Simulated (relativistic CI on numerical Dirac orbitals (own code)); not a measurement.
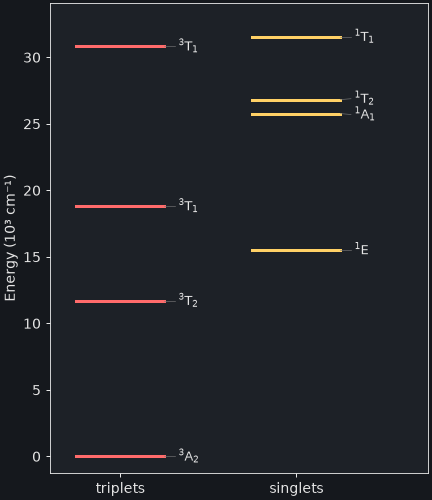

Terms of d² with B = 970 and C = 4,100 cm⁻¹ in a field of Td symmetry with 10Dq = −11,700 cm⁻¹. Parametric ligand-field model of a d shell (Racah B and C, crystal field, no spin-orbit coupling), computed by exact diagonalisation.

What absorption bands follow from this ladder?

The ground term is ³A₂, with 2.0 electrons in the e pair. Lowest spin-allowed bands: ³T₂ at 11,700 cm⁻¹, ³T₁ at 18,800 cm⁻¹ and ³T₁ at 30,800 cm⁻¹. Lowest spin-forbidden terms: ¹E at 15,500 cm⁻¹ and ¹A₁ at 25,800 cm⁻¹.
